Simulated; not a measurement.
BNH$_{4}$: single-point calculation

System: BNH$_{4}$.
Method: B3LYP/def2-TZVPD, RKS, dispersion D4.

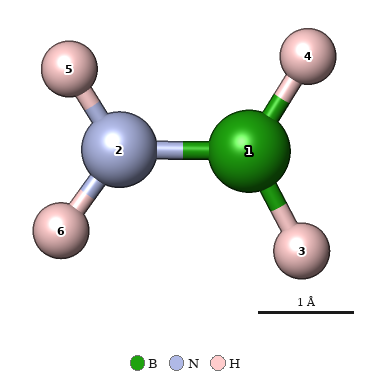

Figure 1. The structure (ball-and-stick view, seen at a tilt; atoms are numbered from 1 in the order of the input). Bond lengths as drawn: B–H 1.18 to 1.19 Å, B–N 1.37 Å and H–N 1.01 to 1.05 Å.

### Input file
```yaml
crystal:
  periodic: [false, false, false]
  atoms:
    - {symbol: B, position_ang: [-0.871710, -0.472030, -1.185000]}
    - {symbol: "N", position_ang: [-0.017000, 0.485170, -0.716630]}
    - {symbol: H, position_ang: [-1.084890, -1.428000, -0.502990]}
    - {symbol: H, position_ang: [-1.386110, -0.359300, -2.237780]}
    - {symbol: H, position_ang: [0.219890, 1.306750, -1.248530]}
    - {symbol: H, position_ang: [0.495080, 0.439060, 0.202280]}
basis:
  gaussian:
    orbitals: def2-TZVPD
    ghost_atoms: [{symbol: O, position_ang: [1.110080, 0.291050, 1.671920]}, {symbol: K, position_ang: [-0.391360, -1.057620, 2.367210]}, {symbol: H, position_ang: [1.926030, 0.794920, 1.649520]}]
hamiltonian: {xc: {name: B3LYP}, dispersion: d4}
```

Machine: 1 thread of Intel Xeon @ 2.50GHz (Skylake/Cascade Lake), 189 GiB of memory available, shared host.

Command:
```bash
dft run in.yaml --threads 1 --pin off --max-ram 2610MiB --events-out events.jsonl --progress --plain --runs-dir runs
```

### Log
```
Functional definition: B3LYP
  name "B3LYP"
  parameter a0 = 0.2
  parameter ax = 0.72
  parameter ac = 0.81
  exchange = (1 - a0 - ax)*slater_x + ax*b88_x + a0*exact_x
  correlation = (1 - ac)*vwn_rpa_c + ac*lyp_c
1039 factors; their error is unknown
mean field evaluation 1: about -2226.8752 eV, gradient 5.8e1 eV
mean field evaluation 2: about -2217.1287 eV, gradient 8.4e1 eV
mean field evaluation 4: about -2233.4774 eV, gradient 3.7e0 eV
mean field evaluation 8: about -2233.5145 eV, gradient 2.7e-2 eV
mean field evaluation 16: about -2233.5110 eV, gradient 1.7e-5 eV
mean field -2233.51097294 eV, -82.0800143275 hartree, gradient 1.7e-5 eV, S^2 0.000000; 0 other end points of the search recorded, 0 dependent functions left out
reference -2233.51122079 eV, -82.0800234357 hartree; 8, 8 occupied and 187, 187 virtual orbitals, 1039 factors
Total energy: -2233.58544707 eV, -82.0827512013 hartree
```

### Summary

```tsv
quantity	value
outcome	converged
total energy	−82.082751 hartree
SCF energy	−82.080023 hartree
dispersion energy	−0.002728 hartree
basis functions	195
SCF solution under orbital rotations	stable
wall time	10 s
peak memory	0.29 GiB
```
